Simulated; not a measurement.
# The band structure of 1T-PtSeTe monolayer

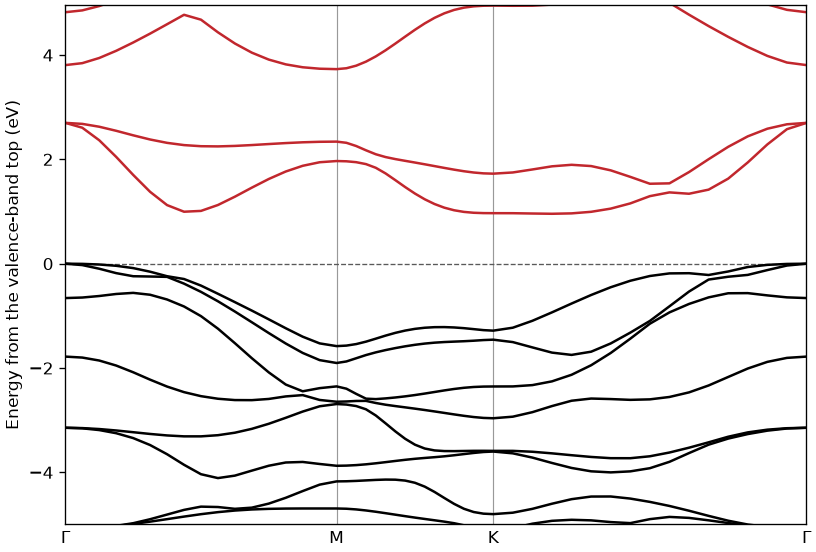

1T-PtSeTe monolayer, a = 3.846 Å in the plane. The plot shows bands taken from a PBE calculation by the program (a plane-wave cutoff of 420 eV and 12 × 12 × 1 k-points). Zero is the top of the valence band.

Along this path the valence-band top lies at Γ and the conduction-band bottom between K and Γ (about 19 % of the way from K). The gap between them is 0.96 eV and indirect; the smallest vertical gap is 1.29 eV, between Γ and M (about 44 % of the way from Γ). PBE as a rule gives too small a gap, so the measured one is probably larger. Spin–orbit coupling is left out.

Cost of the run (SCF, bands and DOS, PBE-D3(BJ), TePtSe, 3 atoms, k-mesh 12×12×1, cutoff 420 eV): 16 s of wall time on 2 threads of Arm Neoverse V2, shared host.
